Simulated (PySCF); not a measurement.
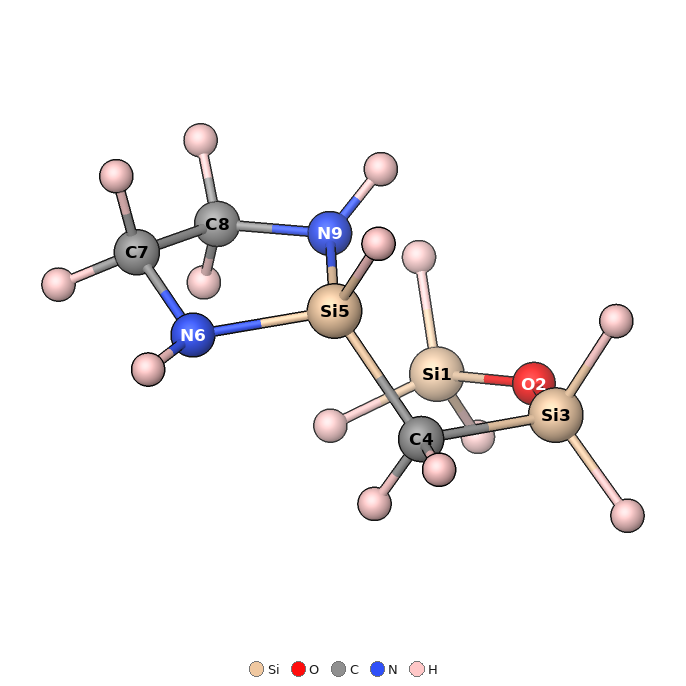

Atoms fade into the background with distance from the viewer. Computed geometry: PBE0-D3(BJ)/def2-SVP optimisation. No frequency run is at hand to confirm it as a minimum.

### How is the 5-membered ring Si5–N6–C7–C8–N9 puckered?

It is between envelope and twist. The Cremer–Pople amplitude Q is 0.32 Å.

### Give the torsion angles round the ring, beginning with the bond from its second to its third atom.

35°, −33°, 18°, 1°, −22°.

The PBE0-D3(BJ)/def2-SVP geometry optimisation behind this (23 atoms in its input) needed 15 min (wall time) on one thread (processor not recorded).
